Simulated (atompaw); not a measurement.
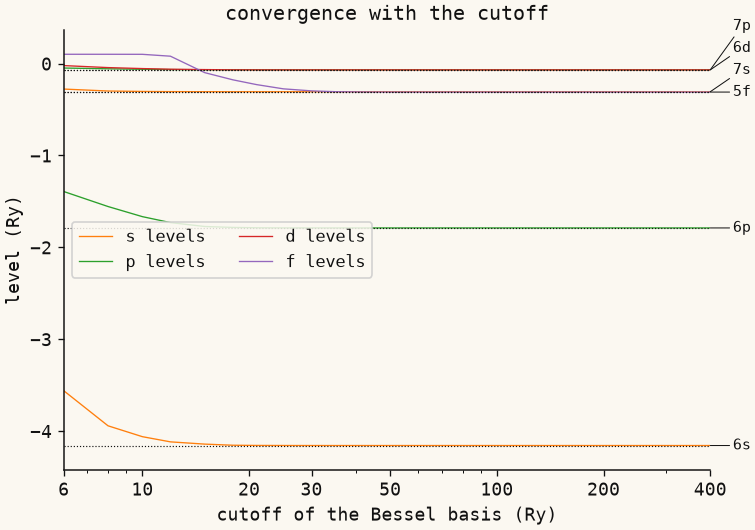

The pseudo-atom Hamiltonian at the reference potential is diagonalised in spherical Bessel functions (20 bohr box) up to the cutoff. Curves: the lowest levels of each channel that holds a bound state. Dotted lines: the all-electron valence levels.

Atompaw 4.2.0.5 input:

```
Cf 98
LDA-PW scalarrelativistic loggrid 2001 logderivrange -6 5 276
7 7 6 5 0 0
7 1 0
6 2 0
5 3 10
0 0 0
c
c
c
c
c
v
v
c
c
c
c
v
v
c
c
c
v
c
v
3
2.60 1.95 2.10 1.74
n
n
y
2.75
n
y
0.1
n
bloechl sinc
4 -0.5 ultrasoft
```

Question: Check the spectrum for spurious states.

Answer: No ghost state below the valence levels in the s, p, d, f channels. The curves of the valence states settle on the dotted lines.

Question: Which level is furthest from its value at the highest cutoff when the cutoff is lowest, 6 Ry?

Answer: 6s, by 0.60 Ry, against 0.41 Ry for 5f.

Question: Read the all-electron valence levels.

Answer: 6s: -4.2 Ry; 7s: -0.31 Ry; 6p: -1.79 Ry; 7p: -0.07 Ry; 6d: -0.07 Ry; 5f: -0.31 Ry.

The calculation behind this took 15 s of wall time on one thread (processor not recorded).
